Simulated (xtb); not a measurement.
# BH2SCl3 (SMILES S->B(Cl)(Cl)Cl): GFN0-xTB

What is the energy change on altering one bond length of BH2SCl3 at GFN0-xTB? 

Program for the calculation: xtb 6.7.1.

10 further runs of the same task are left out: 10 set aside as unsound or not needed.

### 1 The molecule

BH2SCl3: 7 atoms, total charge 0, spin state singlet. As SMILES, `S->B(Cl)(Cl)Cl`. The shape is that of a GFN1-xTB optimisation.

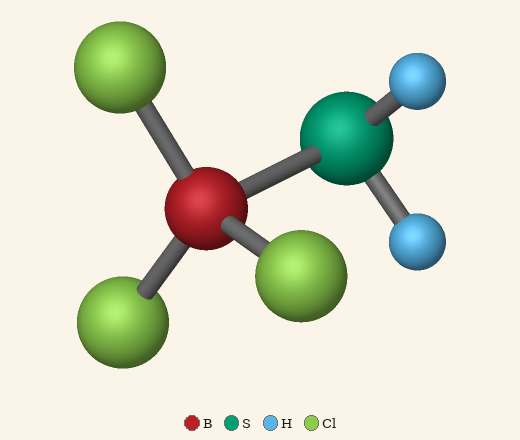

The structure, seen from a chosen angle (boron red, sulfur teal, hydrogen blue, chlorine green).

### 2 Energy and forces at GFN0-xTB

File xcontrol:

```
$chrg 0
$spin 0
$end
```

File input.xyz:

```xyz
7
start
B      0.13155000    -0.22502000    -0.78641000
S      0.13464000    -0.22049000     1.33750000
H      0.51148000     1.03489000     1.49138000
H     -1.14776000     0.04846000     1.49426000
Cl     1.88391000    -0.21057000    -1.18175000
Cl    -0.75409000     1.30847000    -1.18143000
Cl    -0.75973000    -1.73574000    -1.17355000
```

Started as:

```bash
xtb --gfn 0 -I xcontrol --json --grad -- input.xyz > out.txt 2> xtb.err
```

What it wrote:

```text
* xtb version 6.7.1
   ID    Z sym.   atoms
    1    5 B      1
    2   16 S      2
    3    1 H      3, 4
    4   17 Cl     5-7

           -------------------------------------------------
          |                Calculation Setup                |
           -------------------------------------------------

          program call               : xtb --gfn 0 -I xcontrol --json --grad -- input.xyz
          coordinate file            : input.xyz
          omp threads                :                     1

           -------------------------------------------------
          |                 G F N 0 - x T B                 |
           -------------------------------------------------

      * Hamiltonian:
        H0-scaling (s, p, d)           2.000000    2.486800    2.270000
        zeta-weighting                 1.000000
      * Dispersion:
        s8                             2.850000
        a1                             0.800000
        a2                             4.600000
        s9                             0.000000
      * Repulsion:
        kExp                           1.500000
        rExp                           1.000000
      * Coulomb:
        alpha                          0.000000
        third order                    atomic
        anisotropic                    false
      * Polar bond correction:
        rad-shift                      0.053700
        strength                      -0.012900
        en-exp                         3.484700
        en-scale                       0.509700

          ...................................................
          :                      SETUP                      :
          :.................................................:
          :  # basis functions                  48          :
          :  # atomic orbitals                  44          :
          :  # shells                           18          :
          :  # electrons                        32          :
          :  electronic temp.          300.0000000     K    :
          :  accuracy                    1.0000000          :
          :  -> integral cutoff          0.2500000E+02      :
          :  -> integral neglect         0.1000000E-07      :
          ...................................................
  Checking positiv definite overlap ...  done.

         #    Occupation            Energy/Eh            Energy/eV
      -------------------------------------------------------------
         1        2.0000           -0.9715960             -26.4385
       ...           ...                  ...                  ...
        10        2.0000           -0.4776667             -12.9980
        11        2.0000           -0.4529968             -12.3267
        12        2.0000           -0.4510218             -12.2729
        13        2.0000           -0.4435091             -12.0685
        14        2.0000           -0.4427827             -12.0487
        15        2.0000           -0.4410988             -12.0029
        16        2.0000           -0.4100564             -11.1582 (HOMO)
        17                         -0.2042986              -5.5592 (LUMO)
        18                         -0.2032897              -5.5318
        19                         -0.1696673              -4.6169
        20                         -0.1356904              -3.6923
        21                         -0.1329626              -3.6181
       ...                                ...                  ...
        44                          0.9600491              26.1243
      -------------------------------------------------------------
                  HL-Gap            0.2057578 Eh            5.5990 eV
             Fermi-level            0.0000000 Eh            0.0000 eV

 EHT (total)                   0 d,  0 h,  0 min,  0.002 sec
 EHT setup                      ...        0 min,  0.000 sec (  2.060%)
 Coordination number            ...        0 min,  0.000 sec (  0.973%)
 EEQ model density              ...        0 min,  0.000 sec (  0.612%)
 D4 Dispersion                  ...        0 min,  0.000 sec (  2.514%)
 Integral evaluation            ...        0 min,  0.001 sec ( 31.174%)
 Cholesky factorization         ...        0 min,  0.000 sec (  1.172%)
 Zeroth order Hamiltonian       ...        0 min,  0.000 sec ( 10.536%)
 Gradient calculation           ...        0 min,  0.001 sec ( 49.004%)

         :::::::::::::::::::::::::::::::::::::::::::::::::::::
         ::                     SUMMARY                     ::
         :::::::::::::::::::::::::::::::::::::::::::::::::::::
         :: total energy             -18.619468626637 Eh    ::
         :: gradient norm              0.021432068121 Eh/a0 ::
         :: HOMO-LUMO gap              5.598955745655 eV    ::
         ::.................................................::
         :: H0 energy                -18.644401941762 Eh    ::
         :: repulsion energy           0.043804502865 Eh    ::
         :: electrostat energy        -0.016075283648 Eh    ::
         :: -> Gsolv                   0.000000000000 Eh    ::
         ::    -> Gsasa                0.000000000000 Eh    ::
         ::    -> Gshift               0.000000000000 Eh    ::
         :: dispersion energy         -0.002795904092 Eh    ::
         :: short-range corr.          0.000000000000 Eh    ::
         :: add. restraining           0.000000000000 Eh    ::
         :: total charge               0.000000000000 e     ::
         :::::::::::::::::::::::::::::::::::::::::::::::::::::

           -------------------------------------------------
          |                Property Printout                |
           -------------------------------------------------

    * Orbital Energies and Occupations

         #    Occupation            Energy/Eh            Energy/eV
      -------------------------------------------------------------
         1        2.0000           -0.9715960             -26.4385
       ...           ...                  ...                  ...
         4        2.0000           -0.7444040             -20.2563
         5        2.0000           -0.5342368             -14.5373
         6        2.0000           -0.5260286             -14.3140
         7        2.0000           -0.5086273             -13.8405
         8        2.0000           -0.4883711             -13.2893
         9        2.0000           -0.4872360             -13.2584
        10        2.0000           -0.4776667             -12.9980
        11        2.0000           -0.4529968             -12.3267
        12        2.0000           -0.4510218             -12.2729
        13        2.0000           -0.4435091             -12.0685
        14        2.0000           -0.4427827             -12.0487
        15        2.0000           -0.4410988             -12.0029
        16        2.0000           -0.4100564             -11.1582 (HOMO)
        17                         -0.2042986              -5.5592 (LUMO)
        18                         -0.2032897              -5.5318
        19                         -0.1696673              -4.6169
        20                         -0.1356904              -3.6923
        21                         -0.1329626              -3.6181
        22                         -0.1033083              -2.8112
        23                         -0.0905384              -2.4637
        24                         -0.0722799              -1.9668
        25                         -0.0663781              -1.8062
        26                         -0.0662905              -1.8039
        27                         -0.0652583              -1.7758
       ...                                ...                  ...
        44                          0.9600491              26.1243
      -------------------------------------------------------------
                  HL-Gap            0.2057578 Eh            5.5990 eV
             Fermi-level            0.0000000 Eh            0.0000 eV

     #   Z          covCN         q      C6AA      α(0)
     1   5 B        3.252     0.036    35.450     9.690
     2  16 S        2.806     0.121   133.762    19.500
     3   1 H        0.923     0.072     2.065     2.247
     4   1 H        0.923     0.072     2.065     2.247
     5  17 Cl       0.975    -0.096   100.188    15.301
     6  17 Cl       0.973    -0.107   100.521    15.326
     7  17 Cl       0.976    -0.097   100.193    15.301

 Mol. C6AA /au·bohr⁶  :       2540.138270
 Mol. C8AA /au·bohr⁸  :     103904.142001
 Mol. α(0) /au        :         79.612610

Wiberg/Mayer (AO) data.
largest (>0.10) Wiberg bond orders for each atom

 ---------------------------------------------------------------------------
     #   Z sym  total        # sym  WBO       # sym  WBO       # sym  WBO
 ---------------------------------------------------------------------------
     1   5 B    2.707 --     7 Cl   0.728     5 Cl   0.728     6 Cl   0.711
                             2 S    0.534
     2  16 S    2.571 --     4 H    0.969     3 H    0.969     1 B    0.534
     3   1 H    0.976 --     2 S    0.969
     4   1 H    0.976 --     2 S    0.969
     5  17 Cl   0.813 --     1 B    0.728
     6  17 Cl   0.798 --     1 B    0.711
     7  17 Cl   0.813 --     1 B    0.728
 ---------------------------------------------------------------------------

Topologies differ in total number of bonds
Writing topology from bond orders to xtbtopo.mol

 dipole moment from electron density (au)
     X       Y       Z
  -0.3016   0.5152   2.4834  total (Debye):    6.492

           -------------------------------------------------
          | TOTAL ENERGY              -18.619468626637 Eh   |
          | GRADIENT NORM               0.021432068121 Eh/α |
          | HOMO-LUMO GAP               5.598955745655 eV   |
           -------------------------------------------------

------------------------------------------------------------------------
------------------------------------------------------------------------
 total:
 * wall-time:     0 d,  0 h,  0 min,  0.009 sec
 *  cpu-time:     0 d,  0 h,  0 min,  0.009 sec
 * ratio c/w:     0.998 speedup
 SCF:
 * wall-time:     0 d,  0 h,  0 min,  0.003 sec
 *  cpu-time:     0 d,  0 h,  0 min,  0.003 sec
 * ratio c/w:     0.995 speedup
```

Standard error:

```text
normal termination of xtb
```

Wall time 0.03 s (1 thread of Intel Xeon 6975P-C (Granite Rapids), shared host).

(Continued in part 2 of 2.)
